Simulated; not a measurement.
# States layer by layer in Se/Ni(110)

The density of states of Se/Ni(110), projected onto the atoms of each layer (PBE, 5 × 6 k-points in the plane). Symbols along the top name the layers, the dashed line is the Fermi level. The brightest or darkest 1 % of values share one colour.

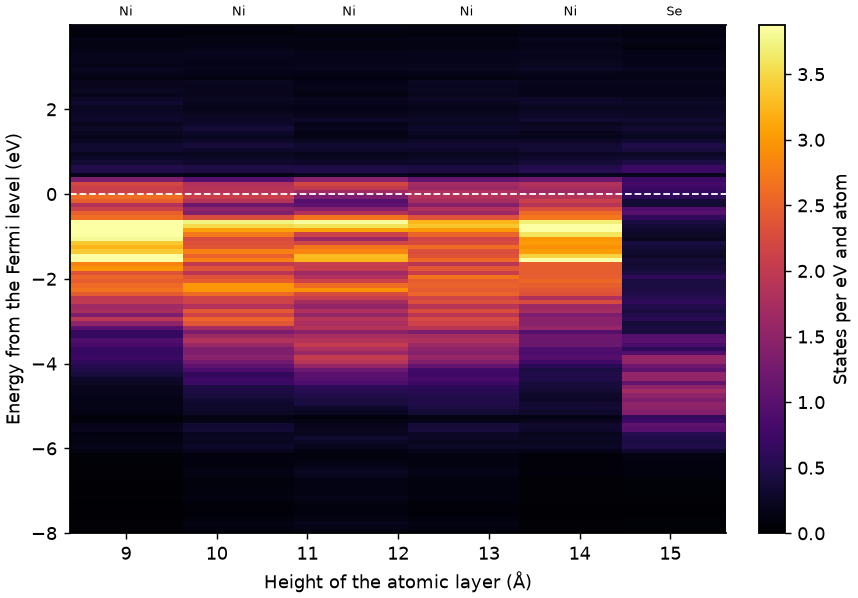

The filled Se states in this window gather around −4.6 eV: 45 % of them lie within 0.75 eV of it. Within 1 eV of the Fermi level the Ni layer at 9.0 Å has the most states, 2.05 per eV and atom, and the Se layer at 15.0 Å (one atom a cell, where full layers have four) the fewest, 0.54. There is one Se atom to 35.0 Å² of surface. Se sits on the upper face alone. The lower face is bare.

Values given without a source come from calculations.

Cost of the run (relaxation of atoms and DOS, PBE, spin-polarised, Ni20Se, 21 atoms, k-mesh 5×6×1, cutoff 420 eV): 46 min of wall time on 4 threads of Arm Neoverse V1, shared host.
